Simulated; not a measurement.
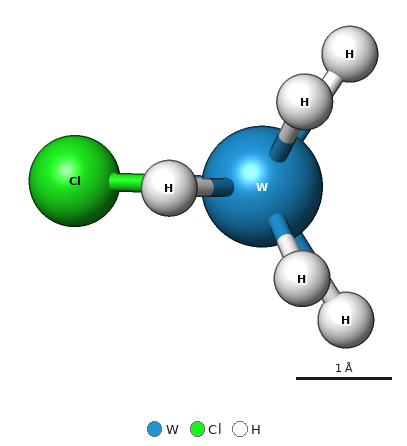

**Figure 1.** The structure as given in the input (ball-and-stick view, seen at a tilt). Sticks mark near contacts. Bond lengths as drawn: Cl–W 2.28 Å and H–W 1.66 to 1.70 Å.

# Run report: WH5Cl, nudged elastic band

System: WH5Cl.
Method: RKS B3LYP-D4/def2-SVP.

It belongs to a series of runs on one base structure; here: band between the two ends.

**The input**
```yaml
crystal:
  periodic: [false, false, false]
  atoms:
    - { symbol: W, position_ang: [0.002392, 0.16462, 0.374757] }
    - { symbol: Cl, position_ang: [0.924514, 0.280003, 2.457918] }
    - { symbol: H, position_ang: [1.346049, -0.741433, 0.017095] }
    - { symbol: H, position_ang: [-0.138487, 1.715336, -0.31277] }
    - { symbol: H, position_ang: [-1.511982, -0.611178, 0.422749] }
    - { symbol: H, position_ang: [-0.157054, -1.176713, -0.62512] }
    - { symbol: H, position_ang: [0.755867, 0.369366, -1.113329] }
basis:
  gaussian: { orbitals: def2-SVP }
hamiltonian:
  xc: b3lyp
  dispersion: d4
neb:
  order_check: false
  images: 8
  f_tol: 0.03
  max_iterations: 60
  climbing: false
  final_atoms:
    - { symbol: W, position_ang: [-0.08527091, 0.15498718, -0.00173666] }
    - { symbol: Cl, position_ang: [0.42140262, -0.93398889, 2.0727713] }
    - { symbol: H, position_ang: [1.4448215, 0.60843825, 0.48752721] }
    - { symbol: H, position_ang: [0.32709439, 1.75288025, -0.46474447] }
    - { symbol: H, position_ang: [-1.48919778, 0.12317586, 0.95367025] }
    - { symbol: H, position_ang: [0.94685111, -1.12257328, -0.2996755] }
    - { symbol: H, position_ang: [-0.34440193, -0.58291835, -1.52651214] }
  initial_path:
    images:
      - { positions_ang: [[0.002392, 0.16462, 0.374757], [0.924514, 0.280003, 2.457918], [1.346049, -0.741433, 0.017095], [-0.138487, 1.715336, -0.31277], [-1.511982, -0.611178, 0.422749], [-0.157054, -1.176713, -0.62512], [0.755867, 0.369366, -1.113329]] }
      - { positions_ang: [[0.00295986, 0.13075051, 0.29050101], [0.95432597, 0.18172762, 2.43507473], [1.4489537, -0.58092381, 0.1580691], [-0.11093415, 1.71787374, -0.2141435], [-1.55693554, -0.47611431, 0.31685494], [-0.11673224, -1.29351928, -0.51727981], [0.5996614, 0.32020653, -1.24777647]] }
      - { positions_ang: [[0.00352771, 0.09688102, 0.20624502], [0.98413795, 0.08345225, 2.41223145], [1.55185839, -0.42041463, 0.2990432], [-0.08338131, 1.72041148, -0.115517], [-1.60188908, -0.34105063, 0.21096088], [-0.07641049, -1.41032555, -0.40943962], [0.44345581, 0.27104706, -1.38222393]] }
      - { positions_ang: [[0.00409557, 0.06301153, 0.12198903], [1.01394992, -0.01482313, 2.38938818], [1.65476309, -0.25990544, 0.44001731], [-0.05582846, 1.72294923, -0.0168905], [-1.64684261, -0.20598694, 0.10506682], [-0.03608873, -1.52713183, -0.30159943], [0.28725021, 0.22188759, -1.5166714]] }
      - { positions_ang: [[0.00466343, 0.02914204, 0.03773304], [1.0437619, -0.1130985, 2.36654491], [1.75766779, -0.09939626, 0.58099141], [-0.02827561, 1.72548697, 0.081736], [-1.69179615, -0.07092326, -0.00082724], [0.00423303, -1.64393811, -0.19375925], [0.13104462, 0.17272812, -1.65111887]] }
      - { positions_ang: [[-0.00507689, 0.02807173, -0.00409959], [0.98786063, -0.24798649, 2.32375083], [1.76864251, 0.05058943, 0.63326165], [0.02345565, 1.72965855, 0.06484994], [-1.68926457, 0.01067161, 0.05816401], [0.12688915, -1.63792258, -0.15759875], [0.00879252, 0.06691875, -1.69702811]] }
      - { positions_ang: [[-0.0251254, 0.05980059, -0.00350885], [0.84624613, -0.41948709, 2.26100595], [1.68768726, 0.19005164, 0.59682804], [0.09936534, 1.73546398, -0.06754866], [-1.63924787, 0.03879767, 0.28204057], [0.33187964, -1.50908526, -0.19311793], [-0.0795061, -0.09554053, -1.65439911]] }
      - { positions_ang: [[-0.0451739, 0.09152945, -0.00291812], [0.70463163, -0.59098769, 2.19826106], [1.606732, 0.32951384, 0.56039443], [0.17527502, 1.7412694, -0.19994726], [-1.58923117, 0.06692373, 0.50591713], [0.53687013, -1.38024793, -0.22863712], [-0.16780471, -0.2579998, -1.61177012]] }
      - { positions_ang: [[-0.0652224, 0.12325831, -0.00232739], [0.56301712, -0.76248829, 2.13551618], [1.52577675, 0.46897604, 0.52396082], [0.2511847, 1.74707482, -0.33234587], [-1.53921448, 0.0950498, 0.72979369], [0.74186062, -1.2514106, -0.26415631], [-0.25610332, -0.42045908, -1.56914113]] }
      - { positions_ang: [[-0.08527091, 0.15498718, -0.00173666], [0.42140262, -0.93398889, 2.0727713], [1.4448215, 0.60843825, 0.48752721], [0.32709439, 1.75288025, -0.46474447], [-1.48919778, 0.12317586, 0.95367025], [0.94685111, -1.12257328, -0.2996755], [-0.34440193, -0.58291835, -1.52651214]] }
```

Launched with:
```bash
dft run input.yaml --threads 1 --pin off --max-ram 2048MiB --backend cpu --events-out ev --progress --plain --runs-dir out
```

**What the program printed**
```
Engine: dft, aarch64-unknown-linux-gnu
Functional definition: B3LYP
  parameter a0 = 0.2
  parameter ax = 0.72
  parameter ac = 0.81
  exchange = (1 - a0 - ax)*slater_x + ax*b88_x + a0*exact_x
  correlation = (1 - ac)*vwn_rpa_c + ac*lyp_c
803 factors; integrals over basis functions are off by at most 4.0e-4 eV
mean field evaluation 1: about -14424.7107 eV, gradient 2.0e1 eV
mean field evaluation 2: about -14424.4672 eV, gradient 2.4e1 eV
mean field evaluation 4: about -14425.8686 eV, gradient 3.9e0 eV
mean field evaluation 8: about -14425.9329 eV, gradient 1.4e-1 eV
mean field evaluation 16: about -14425.9329 eV, gradient 9.7e-6 eV
mean field -14425.93294229 eV, -530.1432573807 hartree, gradient 9.7e-6 eV, S^2 0.000000; 0 other end points of the search recorded, 0 dependent functions left out
the calculation of the forces begins
reference -14425.93321823 eV, -530.1432675211 hartree; 18, 18 occupied and 57, 57 virtual orbitals, 803 factors
802 factors; integrals over basis functions are off by at most 3.1e-4 eV
mean field evaluation 32: about -14424.5464 eV, gradient 7.3e-5 eV
mean field -14424.54643841 eV, -530.0923043029 hartree, gradient 7.3e-5 eV, S^2 0.000000; 0 other end points of the search recorded, 0 dependent functions left out
[... from here on the field's lines of each further geometry are left out, up to the last ...]
NEB iter   1: max|band force component| = 6.667e0 eV/Å  barrier→ = 6.2402 eV  barrier← = 4.8592 eV  Δτ_max = 0.1958 Å  (399 SCF iters)
NEB iter   2: max|band force component| = 3.574e0 eV/Å  barrier→ = 4.2196 eV  barrier← = 2.8385 eV  Δτ_max = 0.2000 Å  (333 SCF iters)
NEB iter   3: max|band force component| = 2.997e0 eV/Å  barrier→ = 3.2649 eV  barrier← = 1.8838 eV  Δτ_max = 0.1025 Å  (304 SCF iters)
NEB iter   4: max|band force component| = 2.380e0 eV/Å  barrier→ = 2.6362 eV  barrier← = 1.2551 eV  Δτ_max = 0.1015 Å  (271 SCF iters)
NEB iter   5: max|band force component| = 1.620e0 eV/Å  barrier→ = 1.8732 eV  barrier← = 0.4921 eV  Δτ_max = 0.1002 Å  (271 SCF iters)
NEB iter   6: max|band force component| = 1.402e0 eV/Å  barrier→ = 1.4684 eV  barrier← = 0.0873 eV  Δτ_max = 0.2000 Å  (271 SCF iters)
NEB iter   7: max|band force component| = 5.845e0 eV/Å  barrier→ = 1.5078 eV  barrier← = 0.1267 eV  Δτ_max = 0.0998 Å  (279 SCF iters)
NEB iter   8: max|band force component| = 1.758e0 eV/Å  barrier→ = 1.3811 eV  barrier← = 0.0000 eV  Δτ_max = 0.1997 Å  (266 SCF iters)
NEB iter   9: max|band force component| = 9.074e-1 eV/Å  barrier→ = 1.3811 eV  barrier← = 0.0000 eV  Δτ_max = 0.1392 Å  (262 SCF iters)
NEB iter  10: max|band force component| = 9.096e-1 eV/Å  barrier→ = 1.3811 eV  barrier← = 0.0000 eV  Δτ_max = 0.0687 Å  (262 SCF iters)
NEB iter  11: max|band force component| = 5.896e-1 eV/Å  barrier→ = 1.3811 eV  barrier← = 0.0000 eV  Δτ_max = 0.0694 Å  (263 SCF iters)
NEB iter  12: max|band force component| = 1.854e-1 eV/Å  barrier→ = 1.3811 eV  barrier← = 0.0000 eV  Δτ_max = 0.1410 Å  (259 SCF iters)
NEB iter  13: max|band force component| = 3.432e-1 eV/Å  barrier→ = 1.3811 eV  barrier← = 0.0000 eV  Δτ_max = 0.0706 Å  (256 SCF iters)
NEB iter  14: max|band force component| = 2.510e-1 eV/Å  barrier→ = 1.3811 eV  barrier← = 0.0000 eV  Δτ_max = 0.0702 Å  (261 SCF iters)
NEB iter  15: max|band force component| = 1.936e-1 eV/Å  barrier→ = 1.3811 eV  barrier← = 0.0000 eV  Δτ_max = 0.0709 Å  (264 SCF iters)
NEB iter  16: max|band force component| = 2.792e-1 eV/Å  barrier→ = 1.3811 eV  barrier← = 0.0000 eV  Δτ_max = 0.0681 Å  (264 SCF iters)
NEB iter  17: max|band force component| = 1.169e-1 eV/Å  barrier→ = 1.3811 eV  barrier← = 0.0000 eV  Δτ_max = 0.1434 Å  (255 SCF iters)
NEB iter  18: max|band force component| = 3.721e-1 eV/Å  barrier→ = 1.3811 eV  barrier← = 0.0000 eV  Δτ_max = 0.0712 Å  (262 SCF iters)
NEB iter  19: max|band force component| = 4.009e-1 eV/Å  barrier→ = 1.3811 eV  barrier← = 0.0000 eV  Δτ_max = 0.1453 Å  (257 SCF iters)
NEB iter  20: max|band force component| = 6.708e-1 eV/Å  barrier→ = 1.3811 eV  barrier← = 0.0000 eV  Δτ_max = 0.1419 Å  (262 SCF iters)
NEB iter  21: max|band force component| = 1.003e0 eV/Å  barrier→ = 1.3811 eV  barrier← = 0.0000 eV  Δτ_max = 0.1372 Å  (256 SCF iters)
NEB iter  22: max|band force component| = 1.008e0 eV/Å  barrier→ = 1.3811 eV  barrier← = 0.0000 eV  Δτ_max = 0.1966 Å  (254 SCF iters)
NEB iter  23: max|band force component| = 3.766e-1 eV/Å  barrier→ = 1.3811 eV  barrier← = 0.0000 eV  Δτ_max = 0.1373 Å  (268 SCF iters)
NEB iter  24: max|band force component| = 3.685e-1 eV/Å  barrier→ = 1.3811 eV  barrier← = 0.0000 eV  Δτ_max = 0.1960 Å  (257 SCF iters)
NEB iter  25: max|band force component| = 2.102e-1 eV/Å  barrier→ = 1.3811 eV  barrier← = 0.0000 eV  Δτ_max = 0.0526 Å  (264 SCF iters)
NEB iter  26: max|band force component| = 1.942e-1 eV/Å  barrier→ = 1.3811 eV  barrier← = 0.0000 eV  Δτ_max = 0.0530 Å  (252 SCF iters)
NEB iter  27: max|band force component| = 9.620e-2 eV/Å  barrier→ = 1.3811 eV  barrier← = 0.0000 eV  Δτ_max = 0.0136 Å  (221 SCF iters)
NEB iter  28: max|band force component| = 4.609e-2 eV/Å  barrier→ = 1.3811 eV  barrier← = 0.0000 eV  Δτ_max = 0.0063 Å  (214 SCF iters)
the calculation of the forces begins
reference -14425.81487350 eV, -530.1389184328 hartree; 18, 18 occupied and 57, 57 virtual orbitals, 803 factors
803 factors; integrals over basis functions are off by at most 5.9e-4 eV
mean field -14425.27085213 eV, -530.1189260162 hartree, gradient 4.1e-6 eV, S^2 0.000000; 1 other end points of the search recorded, 0 dependent functions left out
the calculation of the forces begins
reference -14425.27112919 eV, -530.1189361978 hartree; 18, 18 occupied and 57, 57 virtual orbitals, 803 factors
NEB iter  29: max|band force component| = 7.327e-3 eV/Å  barrier→ = 1.3811 eV  barrier← = 0.0000 eV  Δτ_max = 0.0000 Å  (427 SCF iters)
```

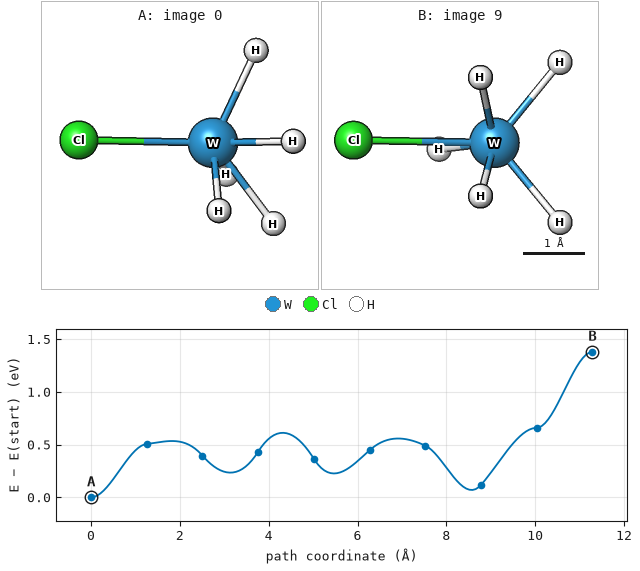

**Figure 2.** Images of the last band (counted from 0; ball-and-stick, seen on its broad side) above the energy along the path; the line is a cubic interpolation that uses the forces. No image lies above both ends; the end is 1.381 eV above the start. The path is 11.29 Å long. The band converged in 29 iterations.

```
Total energy: -14424.79098977 eV, -530.1012913997 hartree
Atom 0 at    -0.085271     0.154987    -0.001737 Å, force     0.013625    -0.004696    -0.000273 eV/Å
Atom 1 at     0.421403    -0.933989     2.072771 Å, force     0.006295    -0.003592     0.003814 eV/Å
Atom 2 at     1.444821     0.608438     0.487527 Å, force    -0.008697     0.009560     0.002722 eV/Å
Atom 3 at     0.327094     1.752880    -0.464744 Å, force     0.001721    -0.004647    -0.000757 eV/Å
Atom 4 at    -1.489198     0.123176     0.953670 Å, force    -0.004617     0.003667    -0.000059 eV/Å
Atom 5 at     0.946851    -1.122573    -0.299675 Å, force    -0.011272    -0.001161    -0.003726 eV/Å
Atom 6 at    -0.344402    -0.582918    -1.526512 Å, force     0.002944     0.000868    -0.001723 eV/Å
Dipole moment:    -0.261641     0.256829    -0.399482 e Å
this run last wrote the band of iteration 29 to [file]
```

**The last band as extended XYZ (Å, eV, eV/Å)**
```
7
Properties=species:S:1:pos:R:3:forces:R:3 image=0 energy=-14426.17178
W     0.0024    0.1646    0.3748    0.0174  -0.0091  -0.0034
Cl    0.9245    0.2800    2.4579   -0.0052  -0.0033  -0.0168
H     1.3460   -0.7414    0.0171   -0.0140   0.0084   0.0019
H    -0.1385    1.7153   -0.3128   -0.0056   0.0074   0.0047
H    -1.5120   -0.6112    0.4227   -0.0071   0.0033   0.0056
H    -0.1571   -1.1767   -0.6251    0.0057  -0.0065   0.0057
H     0.7559    0.3694   -1.1133    0.0088  -0.0003   0.0024
7
Properties=species:S:1:pos:R:3:forces:R:3 image=1 energy=-14425.66454
W    -0.0606    0.2935    0.4907    0.0002   0.0014   0.0007
Cl    0.8798   -0.1079    2.5518    0.0075   0.0074  -0.0014
H     1.4047   -0.2168   -0.0959    0.0049  -0.0168   0.0167
H     0.2696    1.6903   -0.4382   -0.0118   0.0002  -0.0073
H    -1.4777   -0.5459    0.0623    0.0052  -0.0128   0.0066
H     0.0972   -1.2124   -0.1702   -0.0224   0.0002  -0.0128
H     0.1082    0.0993   -1.1792    0.0163   0.0205  -0.0025
7
Properties=species:S:1:pos:R:3:forces:R:3 image=2 energy=-14425.77526
W    -0.0557    0.2232    0.4551    0.0215  -0.0311  -0.0298
Cl    0.6534   -0.3092    2.5745   -0.1404  -0.0360   0.0078
H     1.2576    0.1510   -0.5492   -0.0738   0.1366  -0.2215
H     0.5636    1.6905   -0.1524    0.1153  -0.0039   0.1194
H    -1.6417   -0.1442   -0.0734   -0.0398   0.1323   0.0007
H     0.6688   -1.2124    0.0721    0.2622   0.0028   0.0970
H    -0.2247   -0.3989   -1.1053   -0.1450  -0.2007   0.0264
7
Properties=species:S:1:pos:R:3:forces:R:3 image=3 energy=-14425.73832
W     0.1431    0.1422    0.3198   -0.1331   0.1847   0.1097
Cl    0.0449   -0.3404    2.5618    0.4430  -0.2557  -0.0190
H     1.0383    0.2075   -1.1511    0.1493  -0.0398   0.4227
H     0.9383    1.6392    0.2430   -0.1372   0.1244  -0.2136
H    -1.5363    0.0577    0.2867   -0.1008   0.1607  -0.2247
H     1.1286   -1.2203    0.0584   -0.4551   0.0814  -0.0383
H    -0.5355   -0.4859   -1.0973    0.2338  -0.2557  -0.0367
7
Properties=species:S:1:pos:R:3:forces:R:3 image=4 energy=-14425.80487
W     0.1289   -0.1721    0.2994   -0.1226  -0.2219   0.0674
Cl    0.0347   -0.0647    2.5862    0.3876   0.2611   0.0433
H     1.0811    0.0273   -1.1141    0.1226  -0.0386   0.3756
H     1.1012    1.2208    0.2861   -0.4283  -0.0820  -0.0753
H    -1.5502   -0.0816    0.2072   -0.0826  -0.1447  -0.2153
H     0.9298   -1.6277   -0.0399   -0.1067  -0.0986  -0.2113
H    -0.5043    0.6980   -1.0036    0.2301   0.3247   0.0157
7
Properties=species:S:1:pos:R:3:forces:R:3 image=5 energy=-14425.72497
W    -0.0513   -0.2884    0.4167   -0.0055   0.0153  -0.0001
Cl    0.5994   -0.1118    2.6124   -0.0710   0.0503   0.0169
H     1.2823    0.0375   -0.5069   -0.0385  -0.1264  -0.1806
H     0.5712    1.2405    0.2859    0.1959  -0.0017   0.1167
H    -1.6266    0.1651   -0.0681   -0.0394  -0.1007  -0.0704
H     0.6366   -1.5761   -0.4637    0.1028   0.0079   0.0693
H    -0.1904    0.5332   -1.0549   -0.1442   0.1552   0.0481
7
Properties=species:S:1:pos:R:3:forces:R:3 image=6 energy=-14425.67985
W    -0.0325   -0.3468    0.4084    0.0029  -0.0049  -0.0013
Cl    0.8506   -0.3964    2.5308    0.0335  -0.0317  -0.0142
H     1.3938    0.3991    0.0083    0.0179   0.0637   0.0922
H     0.0159    1.2600    0.0228   -0.0946   0.0058  -0.0636
H    -1.5100    0.4739    0.1969    0.0184   0.0457   0.0419
H     0.3068   -1.5520   -0.7573   -0.0534  -0.0025  -0.0269
H     0.1967    0.1622   -1.1886    0.0753  -0.0760  -0.0281
7
Properties=species:S:1:pos:R:3:forces:R:3 image=7 energy=-14426.05406
W    -0.0089   -0.1684    0.3147   -0.0086  -0.1382   0.0627
Cl    0.9118   -0.9071    2.2629    0.0334   0.1798   0.1277
H     1.2663    0.9112    0.3611    0.0666  -0.2048  -0.2610
H    -0.1366    1.3177   -0.4921   -0.2017  -0.0232   0.2836
H    -1.5726    0.4657    0.5885    0.0340   0.0694  -0.1667
H     0.0680   -1.5858   -0.6028   -0.0762  -0.0265  -0.1614
H     0.6932   -0.0334   -1.2109    0.1524   0.1435   0.1152
7
Properties=species:S:1:pos:R:3:forces:R:3 image=8 energy=-14425.51165
W    -0.0012    0.0306    0.2195    0.0003  -0.0006   0.0010
Cl    0.8222   -1.0852    2.0986    0.0029  -0.0011   0.0004
H     1.1824    1.0671    0.7742   -0.0016   0.0030   0.0016
H     0.4185    1.3592   -0.7575    0.0004  -0.0025  -0.0018
H    -1.6134    0.2540    0.7550   -0.0007   0.0007  -0.0010
H     0.4436   -1.4537   -0.3987   -0.0031  -0.0020  -0.0007
H    -0.0307   -0.1721   -1.4699    0.0018   0.0024   0.0005
7
Properties=species:S:1:pos:R:3:forces:R:3 image=9 energy=-14424.79071
W    -0.0853    0.1550   -0.0017    0.0136  -0.0047  -0.0003
Cl    0.4214   -0.9340    2.0728    0.0063  -0.0036   0.0038
H     1.4448    0.6084    0.4875   -0.0087   0.0096   0.0027
H     0.3271    1.7529   -0.4647    0.0017  -0.0046  -0.0008
H    -1.4892    0.1232    0.9537   -0.0046   0.0037  -0.0001
H     0.9469   -1.1226   -0.2997   -0.0113  -0.0012  -0.0037
H    -0.3444   -0.5829   -1.5265    0.0029   0.0009  -0.0017
```

**Results in brief**

- outcome: converged
- highest image above the start: 1.381 eV
- highest image above the end: 0.000 eV
- hardware: 1 thread of Arm Neoverse V1, 24 GiB of memory available, shared host
- wall time: 14 min
- peak memory: 0.14 GiB

**Remarks**

Whether the highest image is a saddle point, and of what order, was not checked.
